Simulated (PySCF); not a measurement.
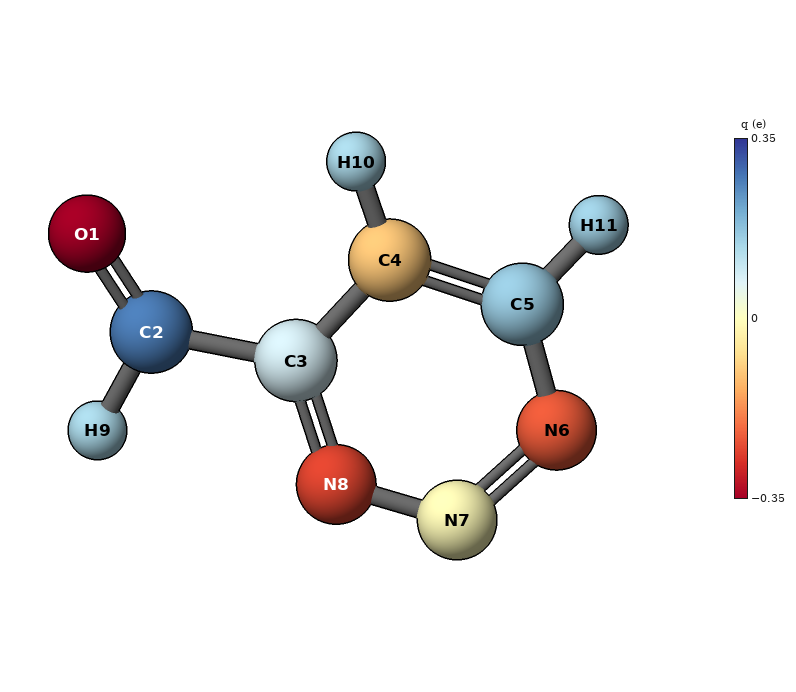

Atoms are coloured by their Mulliken charges. Geometry: a distorted geometry made from a computed GFN2-xTB structure, not a minimum. Method: PBE0/pcSseg-1, gas phase (PySCF 2.14.0).

Question: Which atom carries the highest charge (most positive or least negative)?

Answer: C2 (0.27 e).

Question: And the lowest?

Answer: O1 (−0.35 e).

List the Mulliken charges.

| atom | value (e) |
| --- | --- |
| O1 | −0.35 |
| C2 | 0.27 |
| C3 | 0.08 |
| C4 | −0.10 |
| C5 | 0.16 |
| N6 | −0.23 |
| N7 | −0.01 |
| N8 | −0.25 |
| H9 | 0.14 |
| H10 | 0.14 |
| H11 | 0.15 |

Mulliken values depend strongly on the basis set and can even reverse the polarity of a bond.

Time and hardware: the PBE0/pcSseg-1 NMR shielding run behind this (11 atoms in its input) took 16 s on one thread (processor not recorded).
